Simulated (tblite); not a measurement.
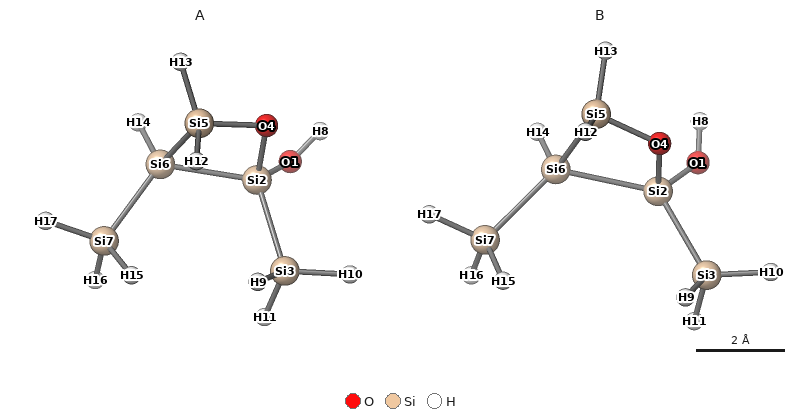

Two geometries of Si₅H₁₀O₂, drawn at one scale. One is the start of a relaxation, the other its converged end. Style: ball-and-stick. Shown face on.

These are results of tblite 0.8.0, GFN2-xTB geometry optimisation, gas phase, not measurements. 

**Which geometry has the lower energy?**

Structure B is the relaxed one. The largest move after the best rigid fit is that of H12, 0.74 Å. By element the largest moves are H 0.74 Å, Si 0.51 Å, O 0.50 Å. Near-neighbour distances that change, for instance: Si2–Si5 2.525 → 2.825 Å, Si2–Si6 2.235 → 2.386 Å, Si5–Si6 2.243 → 2.352 Å, Si6–Si7 2.240 → 2.309 Å. Among the angles between lasting bonds that change: Si2–O4–Si5 98.7° → 116.1°, Si3–Si2–Si6 115.7° → 130.7°, Si5–Si6–Si7 110.2° → 121.4°. Among other motions, torsion angles change about O1–Si2 by about 50°, Si2–O4 by about 25°, O4–Si5 by about 20°. The energy falls by 83.4 kJ/mol in 110 geometry steps.

Timing: the GFN2-xTB geometry optimisation behind this (17 atoms in its input) took 1.2 s of wall time on one thread of Intel Xeon 6975P-C, with a peak memory of 0.18 GiB. The host was shared with other jobs, which can slow a run.
